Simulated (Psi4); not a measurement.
**Single-point calculation, with input and output: BClF₂ (part 1 of 3)**

- system: BClF₂, SMILES FB(F)Cl
- method: BCCD(T)/def2-SV(P), RHF (Psi4 1.11)

The geometry comes from this level: PBE0-D4/def2-TZVP (4 decimals).

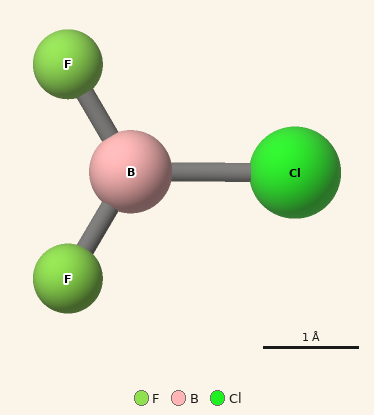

Figure 1. The input geometry (ball-and-stick view, seen on its broad side).

Input (job.py):
```python
import psi4
from rdkit import Chem

psi4.set_memory(1600000000)
psi4.set_num_threads(1)
psi4.core.set_output_file('output.dat', False)

rd = Chem.SDMolSupplier('bclf2.sdf', removeHs=False, sanitize=False)[0]
xyz = rd.GetConformer().GetPositions()
atoms = '\n'.join(f'{a.GetSymbol()} {x:.4f} {y:.4f} {z:.4f}' for a, (x, y, z) in zip(rd.GetAtoms(), xyz))
mol = psi4.geometry('0 1\n' + atoms + '\nsymmetry c1')

psi4.set_options({
    'basis': 'def2-SV(P)',
    'reference': 'rhf',
    'freeze_core': True,
})

e = psi4.energy('bccd(t)', molecule=mol)
print(f'total energy {e:.8f} hartree = {e * 27.211386:.5f} eV')
```

File bclf2.sdf:
```

     RDKit          3D

  4  3  0  0  0  0  0  0  0  0999 V2000
   -0.1737   -1.2543   -0.5463 F   0  0  0  0  0  0  0  0  0  0  0  0
   -0.0671   -0.0413   -0.0620 B   0  0  0  0  0  0  0  0  0  0  0  0
   -1.0116    0.8301   -0.3177 F   0  0  0  0  0  0  0  0  0  0  0  0
    1.3079    0.4053    0.9057 Cl  0  0  0  0  0  0  0  0  0  0  0  0
  2  1  1  0
  3  2  1  0
  4  2  1  0
M  END
$$$$
```

Hardware: 1 thread of AMD EPYC (Zen 3), 24 GiB of memory available, shared host.

Launched with:
```bash
python job.py
```

Output:
```
=> Loading Basis Set <=

    Name: DEF2-SV(P)
    Role: ORBITAL
    Keyword: BASIS

         ---------------------------------------------------------
                                   SCF
                              RHF Reference
                        1 Threads,   1525 MiB Core
         ---------------------------------------------------------

  ==> Geometry <==

    Molecular point group: c1
    Full point group: C1

    Geometry (in Angstrom), charge = 0, multiplicity = 1:

       Center              X                  Y                   Z               Mass
    ------------   -----------------  -----------------  -----------------  -----------------
         F           -0.441377764839    -1.321689954871    -0.719852828738    18.998403162730
         B           -0.334777764839    -0.108689954871    -0.235552828738    11.009305360000
         F           -1.279277764839     0.762710045129    -0.491252828738    18.998403162730
         CL           1.040222235161     0.337910045129     0.732147171262    34.968852682000

  Running in c1 symmetry.

  Rotational constants: A =      0.34803  B =      0.15670  C =      0.10805 [cm^-1]
  Rotational constants: A =  10433.74377  B =   4697.87926  C =   3239.33978 [MHz]
  Nuclear repulsion =  142.136300753478139

  Charge       = 0
  Multiplicity = 1
  Electrons    = 40
  Nalpha       = 20
  Nbeta        = 20

  ==> Algorithm <==

  SCF Algorithm Type is PK.
  DIIS enabled.
  MOM disabled.
  Fractional occupation disabled.
  Guess Type is SAD.
  Energy threshold   = 1.00e-08
  Density threshold  = 1.00e-08
  Integral threshold = 1.00e-12

  ==> Primary Basis <==

  Basis Set: DEF2-SV(P)
    Blend: DEF2-SV(P)
    Number of shells: 26
    Number of basis functions: 60
    Number of Cartesian functions: 64
    Spherical Harmonics?: true
    Max angular momentum: 2

  ==> Integral Setup <==

  Using in-core PK algorithm.
   Calculation information:
      Number of atoms:                   4
      Number of AO shells:              26
      Number of primitives:             54
      Number of atomic orbitals:        64
      Number of basis functions:        60

      Integral cutoff                 1.00e-12
      Number of threads:                 1

  Performing in-core PK
  Using 3350730 doubles for integral storage.
  We computed 55909 shell quartets total.
  Whereas there are 61776 unique shell quartets.

  ==> DiskJK: Disk-Based J/K Matrices <==

    J tasked:                  Yes
    K tasked:                  Yes
    wK tasked:                  No
    Memory [MiB]:             1144
    Schwarz Cutoff:          1E-12

  Minimum eigenvalue in the overlap matrix is 2.0254840355E-02.
  Reciprocal condition number of the overlap matrix is 5.6900232694E-03.
    Using symmetric orthogonalization.

  ==> Pre-Iterations <==

  SCF Guess: Superposition of Atomic Densities via on-the-fly atomic UHF (no occupation information).

   -------------------------
    Irrep   Nso     Nmo
   -------------------------
     A         60      60
   -------------------------
    Total      60      60
   -------------------------

  ==> Iterations <==

                        Total Energy        Delta E     RMS |[F,P]|

   @RHF iter SAD:  -682.21905093085934   -6.82219e+02   0.00000e+00
   @RHF iter   1:  -682.85129169021241   -6.32241e-01   6.48478e-03 DIIS/ADIIS
   @RHF iter   2:  -682.89159067547598   -4.02990e-02   3.86803e-03 DIIS/ADIIS
   @RHF iter   3:  -682.90865323005994   -1.70626e-02   3.53945e-04 DIIS/ADIIS
   @RHF iter   4:  -682.90904599183068   -3.92762e-04   1.04441e-04 DIIS/ADIIS
   @RHF iter   5:  -682.90908475326034   -3.87614e-05   2.85192e-05 DIIS
   @RHF iter   6:  -682.90908866600398   -3.91274e-06   5.65429e-06 DIIS
   @RHF iter   7:  -682.90908883871884   -1.72715e-07   1.46037e-06 DIIS
   @RHF iter   8:  -682.90908885012300   -1.14042e-08   3.81579e-07 DIIS
   @RHF iter   9:  -682.90908885087288   -7.49878e-10   7.56294e-08 DIIS
   @RHF iter  10:  -682.90908885089607   -2.31921e-11   1.75038e-08 DIIS
   @RHF iter  11:  -682.90908885089630   -2.27374e-13   6.23486e-09 DIIS
  Energy and wave function converged.

  ==> Post-Iterations <==

    Orbital Energies [Eh]
    ---------------------

    Doubly Occupied:

       1A   -104.818959     2A    -26.332579     3A    -26.332502
       4A    -10.583654     5A     -8.058349     6A     -8.055844
       7A     -8.055462     8A     -7.793415     9A     -1.649822
      10A     -1.618099    11A     -1.138859    12A     -0.841154
      13A     -0.796030    14A     -0.753144    15A     -0.744817
      16A     -0.686490    17A     -0.679348    18A     -0.592204
      19A     -0.501973    20A     -0.491834

    Virtual:

      21A      0.147537    22A      0.185050    23A      0.301565
      24A      0.321934    25A      0.356081    26A      0.411705
      27A      0.620776    28A      0.651696    29A      0.810899
      30A      0.891716    31A      0.976980    32A      0.990325
      33A      0.999525    34A      1.040921    35A      1.148015
      36A      1.171709    37A      1.311124    38A      1.336958
      39A      1.452130    40A      1.469070    41A      1.490722
      42A      1.499461    43A      1.584299    44A      1.615132
      45A      1.619931    46A      1.748579    47A      1.813889
      48A      1.815762    49A      1.998298    50A      2.182168
      51A      3.392709    52A      3.399381    53A      3.409394
      54A      3.445309    55A      3.576108    56A      3.652354
      57A      3.777793    58A      4.027011    59A      4.175178
      60A      4.269850

    Final Occupation by Irrep:
              A
    DOCC [    20 ]
    NA   [    20 ]
    NB   [    20 ]

  @RHF Final Energy:  -682.90908885089630

   => Energetics <=

    Nuclear Repulsion Energy =            142.1363007534781389
    One-Electron Energy =               -1229.0417047533787809
    Two-Electron Energy =                 403.9963151490043174
    Total Energy =                       -682.9090888508964099

Computation Completed

Properties will be evaluated at   0.000000,   0.000000,   0.000000 [a0]

Properties computed using the SCF density matrix

 Multipole Moments:

 ------------------------------------------------------------------------------------
     Multipole            Electronic (a.u.)      Nuclear  (a.u.)        Total (a.u.)
 ------------------------------------------------------------------------------------

 L = 1.  Multiply by 2.5417464519 to convert [e a0] to [Debye]
 Dipole X            :         -0.8974175            0.9901965            0.0927790
 Dipole Y            :         -0.2911506            0.3216348            0.0304842
 Dipole Z            :         -0.6313633            0.6969061            0.0655429
 Magnitude           :                                                    0.1176142

 ------------------------------------------------------------------------------------

	total time  =          1 seconds =       0.02 minutes
 MINTS: Wrapper to libmints.

   Calculation information:
      Number of threads:                 1
      Number of atoms:                   4
      Number of AO shells:              26
      Number of SO shells:              26
      Number of primitives:             54
      Number of atomic orbitals:        64
      Number of basis functions:        60

      Number of irreps:                  1
      Integral cutoff                 1.00e-12
      Number of functions per irrep: [  60 ]

 OEINTS: Overlap, kinetic, potential, dipole, and quadrupole integrals
         stored in file 35.

      Computing two-electron integrals...done
      Computed 1532319 non-zero two-electron integrals.
        Stored in file 33.

	Wfn Parameters:
	--------------------
	Wavefunction         = BCCD_T
	Number of irreps     = 1
	Number of MOs        = 60
	Number of active MOs = 52
	AO-Basis             = NONE
	Semicanonical        = false
	Reference            = RHF
	Print Level          = 1

	IRREP	# MOs	# FZDC	# DOCC	# SOCC	# VIRT	# FZVR
	-----	-----	------	------	------	------	------
	 A	   60	    8	    12	    0	    40	    0
	Transforming integrals...
	IWL integrals will be retained.
	(OO|OO)...
	Presorting SO-basis two-electron integrals.
	Sorting File: SO Ints (nn|nn) nbuckets = 1
	Constructing frozen core operators
	Starting first half-transformation.
	Sorting half-transformed integrals.
	First half integral transformation complete.
	Starting second half-transformation.
	Two-electron integral transformation complete.
	(OO|OV)...
	Starting second half-transformation.
	Two-electron integral transformation complete.
	(OO|VV)...
	Starting second half-transformation.
	Two-electron integral transformation complete.
	(OV|OO)...
	Starting first half-transformation.
	Sorting half-transformed integrals.
	First half integral transformation complete.
	Starting second half-transformation.
	Two-electron integral transformation complete.
	(OV|OV)...
	Starting second half-transformation.
	Two-electron integral transformation complete.
	(OV|VV)...
	Starting second half-transformation.
	Two-electron integral transformation complete.
	(VV|OO)...
	Starting first half-transformation.
	Sorting half-transformed integrals.
	First half integral transformation complete.
	Starting second half-transformation.
	Two-electron integral transformation complete.
	(VV|OV)...
	Starting second half-transformation.
	Two-electron integral transformation complete.
	(VV|VV)...
	Starting second half-transformation.
	Two-electron integral transformation complete.
	Frozen core energy     =   -705.26918784024724

	Size of irrep 0 of <ab|cd> integrals:      2.560 (MW) /     20.480 (MB)
	Total:                                     2.560 (MW) /     20.480 (MB)

	Size of irrep 0 of <ia|bc> integrals:      0.768 (MW) /      6.144 (MB)
	Total:                                     0.768 (MW) /      6.144 (MB)

	Size of irrep 0 of tijab amplitudes:       0.230 (MW) /      1.843 (MB)
	Total:                                     0.230 (MW) /      1.843 (MB)

	Nuclear Rep. energy          =    142.13630075347814
	SCF energy                   =   -682.90908885089630
	One-electron energy          =   -218.56485852314029
	Two-electron energy          =     98.78865675901319
	Reference energy             =   -682.90908885089618

	total time  =          1 seconds =       0.02 minutes
            **************************
            *                        *
            *        CCENERGY        *
            *                        *
            **************************

    Nuclear Rep. energy (wfn)     =  142.136300753478139
    SCF energy          (wfn)     = -682.909088850896296
    Reference energy    (file100) = -682.909088850896183

    Input parameters:
    -----------------
    Wave function   =     BCCD_T
    Reference wfn   =     RHF
    Brueckner       =     Yes
    Brueckner conv. =     5.0e-05
    Memory (Mbytes) =     1600.0
    Maxiter         =     50
    R_Convergence   =     1.0e-07
    E_Convergence   =     1.0e-06
    Restart         =     Yes
    DIIS            =     Yes
    AO Basis        =     NONE
    ABCD            =     NEW
    Cache Level     =     2
    Cache Type      =     LOW
    Print Level     =     1
    Num. of threads =     1
    # Amps to Print =     10
    Print MP2 Amps? =     No
    Analyze T2 Amps =     No
    Print Pair Ener =     No
    Local CC        =     No
    SCS-MP2         =     False
    SCSN-MP2        =     False
    SCS-CCSD        =     False

MP2 correlation energy -0.5793480801563694
                Solving CC Amplitude Equations
                ------------------------------
  Iter             Energy              RMS        T1Diag      D1Diag    New D1Diag    D2Diag
  ----     ---------------------    ---------   ----------  ----------  ----------   --------
     0        -0.579348080156369    0.000e+00    0.000000    0.000000    0.000000    0.114708
     1        -0.583008035422919    6.310e-02    0.010309    0.037542    0.037542    0.122728
     2        -0.593618859635406    2.013e-02    0.010060    0.037453    0.037453    0.126194
     3        -0.596403958422590    8.882e-03    0.011849    0.045366    0.045366    0.128003
     4        -0.596300089449675    1.835e-03    0.012193    0.047184    0.047184    0.128033
     5        -0.596273296985455    6.643e-04    0.012302    0.047901    0.047901    0.128001
     6        -0.596277298891802    1.804e-04    0.012335    0.048129    0.048129    0.127980
     7        -0.596272918225465    3.940e-05    0.012337    0.048157    0.048157    0.127975
     8        -0.596272410213636    9.650e-06    0.012338    0.048163    0.048163    0.127975
     9        -0.596272631971514    2.750e-06    0.012338    0.048164    0.048164    0.127975
    10        -0.596272552435451    9.145e-07    0.012338    0.048164    0.048164    0.127975
    11        -0.596272572725252    3.119e-07    0.012338    0.048164    0.048164    0.127975
    12        -0.596272571604859    1.079e-07    0.012338    0.048164    0.048164    0.127975
    13        -0.596272577320161    3.908e-08    0.012338    0.048164    0.048164    0.127975

    Iterations converged.

    Largest TIA Amplitudes:
              6   0        -0.0442260612
              5   4         0.0138155370
              6   5        -0.0133994231
              8   2        -0.0131016662
              5   3        -0.0120924695
              3   7         0.0111847992
              4   6         0.0109665181
             10   0         0.0105165116
             10   5         0.0076992106
              0   1        -0.0064310403

    Largest TIjAb Amplitudes:
      9   9   4   4        -0.0433556840
     11  11  12  12        -0.0351780890
     11  11  11  11        -0.0321002545
     10  10  11  11        -0.0305345657
     10  10  12  12        -0.0273482937
     10  10  14  14        -0.0266457560
     10  10   9   9        -0.0264629781
      7   7   0   0        -0.0257805182
     10  10   0   0        -0.0252785853
      6   6   0   0        -0.0247276962
```

The Psi4 run behind this (4 atoms in its input) took 26 s of wall time on one thread of AMD EPYC 7B13 (Zen 3). The machine was shared, so the time is rough.
